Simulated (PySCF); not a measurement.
CBZn (doublet)

```xyz
3

C    -1.9944    2.2905   -0.0433
B    -2.4111    0.9296   -0.2123
Zn   -3.0142    1.9705    1.5686
```

Geometry: BLYP-D3(BJ)/def2-SVP.

Theory: Gaussian-basis quantum chemistry of an isolated molecule with PySCF, energy and nuclear gradient, functional PBE0 (PySCF).

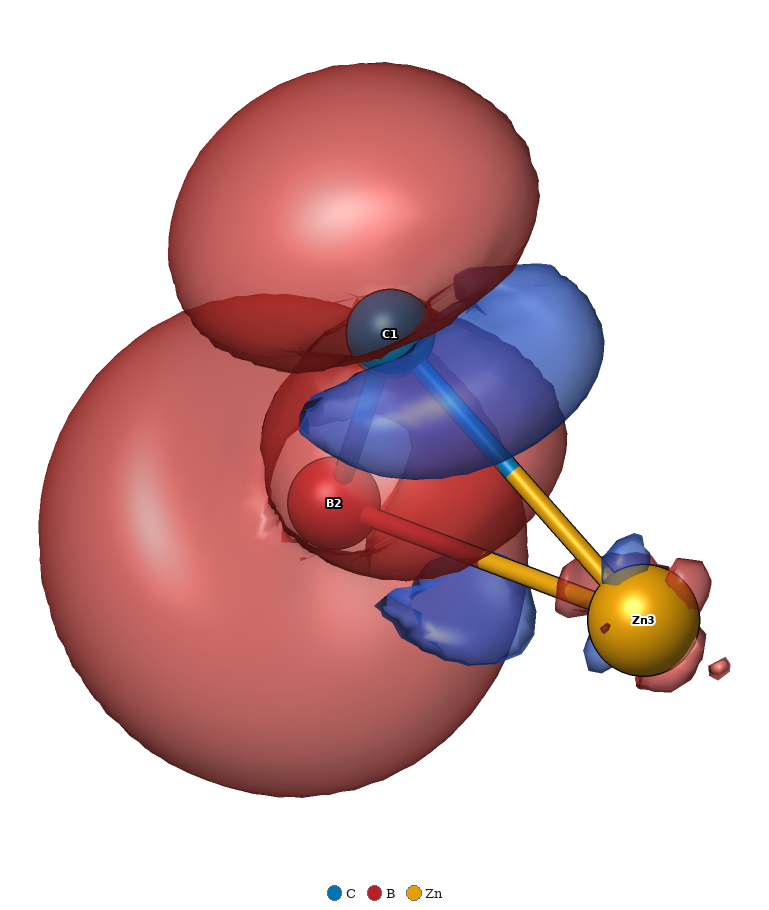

Figure 1. Isosurfaces of the spin density at +0.02 (red) and −0.02 e/Å³ (blue), seen at an oblique angle.

> Where is the unpaired spin?

The unpaired spin (1 electron) lies mostly on B2 (about 0.7) and C1 (about 0.4), in electrons by Hirshfeld's partition.

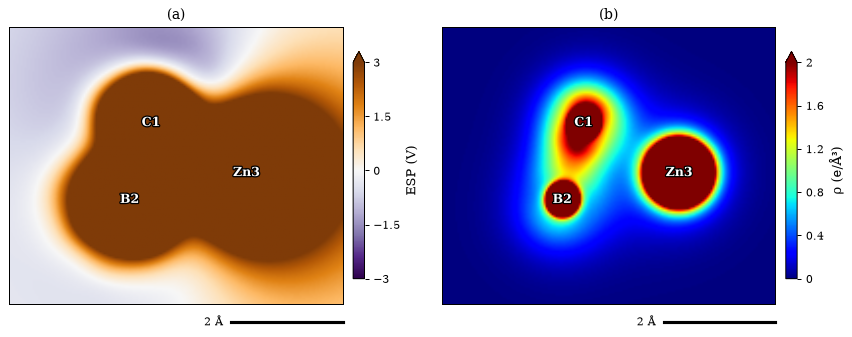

Figure 2. (a) molecular electrostatic potential; (b) electron density on the molecular plane.

> What do the fields say about this system?

- The plane passes through C, B and Zn nuclei.
- C–B (1.43 Å): the density is about 1.6 e/Å³ at the midpoint.
- C–Zn (1.93 Å): ρ at the midpoint is about 0.64 e/Å³.
- Zn–B (2.15 Å): ρ at the midpoint is about 0.47 e/Å³.
- In this plane, outside the dense part of the molecule, the potential is most negative (−1.5 V) near C1.

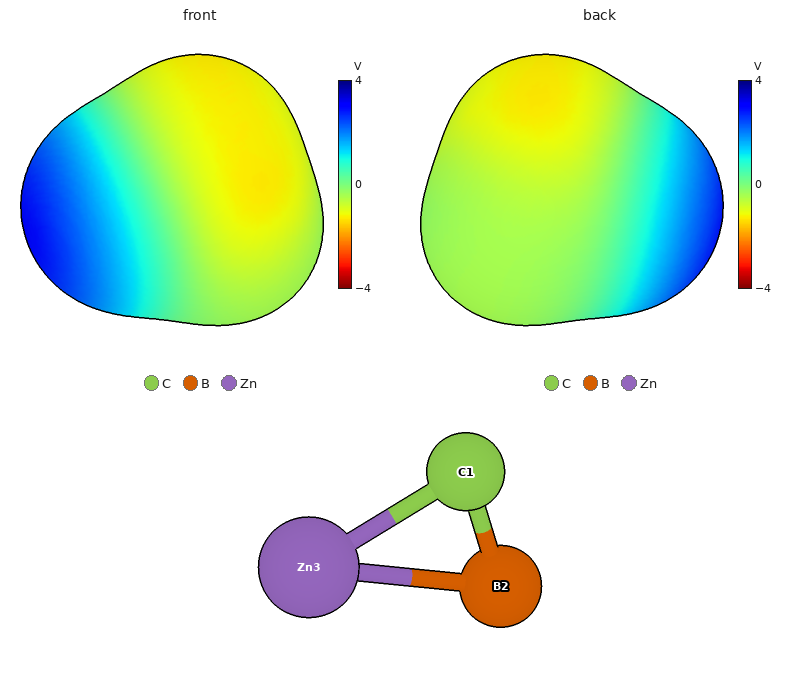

Figure 3. The molecular electrostatic potential painted on the density surface at 0.001 e/bohr³, seen from the front and from behind; the colour scale runs from red (negative) to blue (positive). The bare structure is drawn below in the same view.

> Where is the surface potential most negative and most positive?

The most negative region (about −1.3 V, or −30 kcal/mol for a unit charge) lies over C1, the most positive (about +2.9 V, or +67 kcal/mol for a unit charge) over Zn3.

> How polar is the molecule by this calculation?

Its dipole moment is 4.78 D.

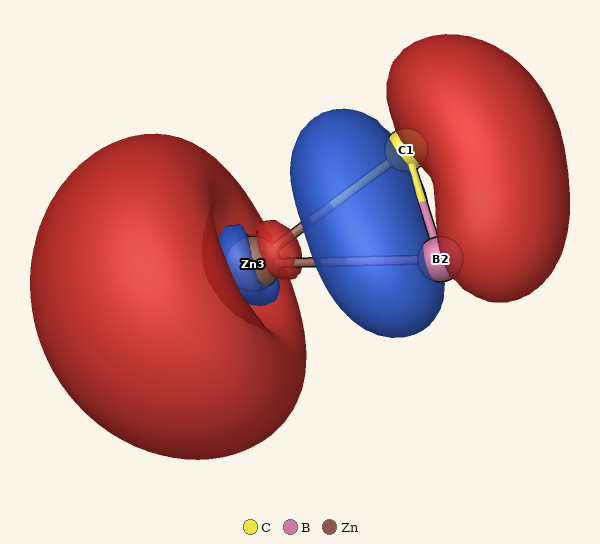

Figure 4. One frontier orbital at ±0.1 Å⁻³ᐟ² (red and blue are the two phases), seen at a tilt.

> Which orbital is it: HOMO (β) or LUMO (β)?

The LUMO (β), at −3.74 eV. Its weight (Hirshfeld) is mainly on Zn3 (about 65 %), C1 (about 20 %) and B2 (about 15 %).

Cost: the PySCF run behind this (3 atoms in its input) took 54 s of wall time on 2 threads of Arm Neoverse V2. The host was shared with other jobs.
